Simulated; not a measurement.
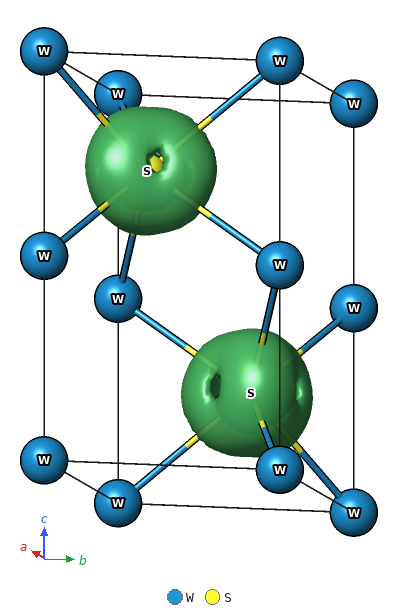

Figure. WS. Isosurface of the electron localisation function at 0.8 (green), seen at an oblique angle. Only the valence region is drawn (cores and ρ < 0.01 e/Å³ removed). Sticks mark near contacts.

Space group P6₃/mmc; started from the nickel arsenide prototype, which need not be the ambient phase; computed pressure about −14 GPa in this cell; Hubbard U of 6.2 eV on W d only.

The calculation used DFT r2SCAN+U, scalar-relativistic, plane waves, PAW.

### Identify the bonds, lone pairs and shells in this picture.

The ELF exceeds this value in two regions wrapped around S (the valence shell of each), counted in one cell of 4 atoms. Any copies at cell faces, edges or corners count once.

Values along some short contacts:
W–S (2.85 Å): the ELF peaks at about 0.90 in the valence shell of S, 0.9 Å from its nucleus, and is about 0.30 at the midpoint.

Cost: the r2SCAN+U single point behind this (4 atoms in its input) took 37 s of wall time on one thread of Intel Xeon at 2.7 GHz, with a peak memory of 0.83 GiB. The host was shared, and the program was a development build.
